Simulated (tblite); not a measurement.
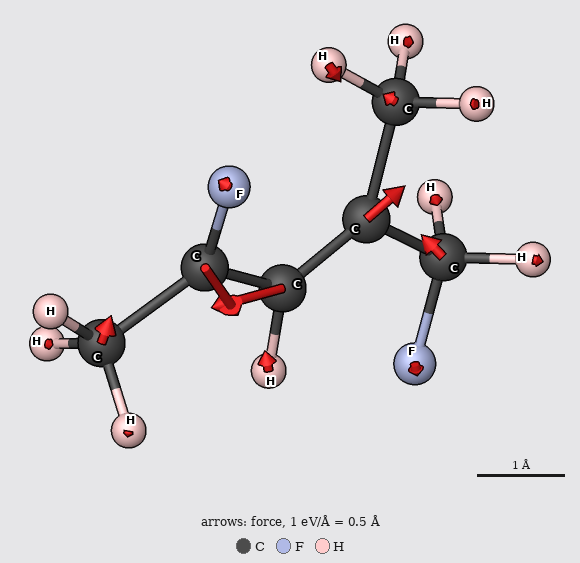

Starting geometry of C6H9F2 (multiplicity 2) with the computed forces as red arrows. A ball-and-stick model, seen from a free direction.

Theory: tblite, GFN2-xTB geometry optimisation, gas phase. 

Is this structure relaxed? If not, where do the atoms go?

Answer. It isn't relaxed: the largest force vector, on C atoms, is 2.22 eV/Å. The final displacements have little in common with the starting forces (cosine between the two patterns 0.07). After 187 geometry steps the energy has fallen by 4.95 kcal/mol. The atom that moves furthest after the best rigid fit is an H atom (1.07 Å). By element the largest moves are H 1.07 Å, F 0.55 Å, C 0.15 Å. Some distances before and after: C–C 1.436 → 1.372 Å, C–C 1.346 → 1.381 Å, C–C 1.503 → 1.483 Å, C–F 1.342 → 1.359 Å. Bond angles that change, for instance: C–C–C 120.7° → 126.4°, C–C–F 118.8° → 113.1°, H–C–H 105.4° → 108.8°. Among other motions, groups turn about C–C by about 65°, C–C by about 45°. Cost: 0.91 s on 1 thread of Arm Neoverse V2 (shared host).
